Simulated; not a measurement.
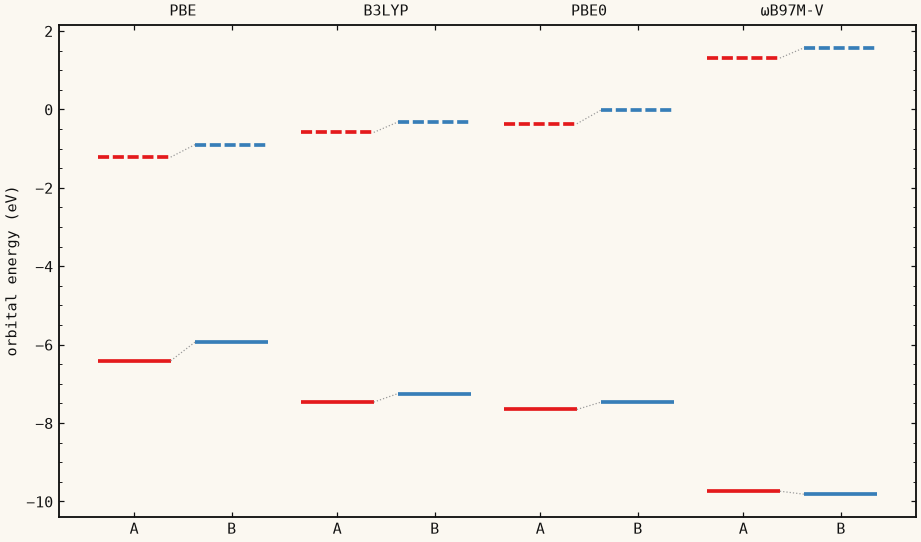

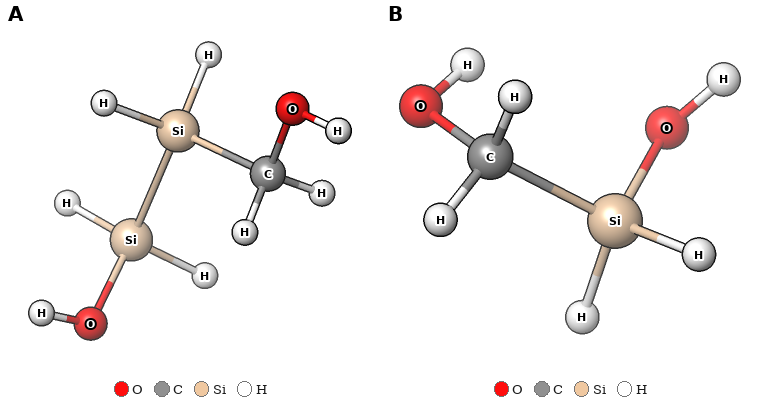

One change: A, CH₈O₂Si₂ (SMILES OC[SiH2][SiH2]O), becomes B, CH₆O₂Si (SMILES OC[SiH2]O). SiH₃O (bound through Si) on Si is replaced by OH. HOMO (solid) and LUMO (dashed) computed in def2-TZVPP at PBE0-D4/def2-TZVP geometries, both minima by their frequencies, gas phase. Empty levels above zero depend strongly on the basis.

Question: What does the change do to HOMO and LUMO?

Answer: PBE: the HOMO rises by 0.48 eV, the LUMO rises by 0.32 eV, and the separation goes from 5.20 to 5.04 eV. B3LYP: the HOMO rises by 0.22 eV, the LUMO rises by 0.27 eV, and the separation goes from 6.88 to 6.93 eV. PBE0: the HOMO rises by 0.19 eV, the LUMO rises by 0.35 eV, and the separation goes from 7.29 to 7.45 eV. ωB97M-V: the HOMO falls by 0.08 eV, the LUMO rises by 0.27 eV, and the separation goes from 11.05 to 11.39 eV.

Question: Do the functionals agree on the effect?

Answer: Not on every direction; the HOMO shift lies between −0.08 and 0.48 eV and the LUMO shift between 0.27 and 0.35 eV, while the separations themselves differ by up to 6.4 eV between functionals.

Caveats: one conformer of each flexible molecule.
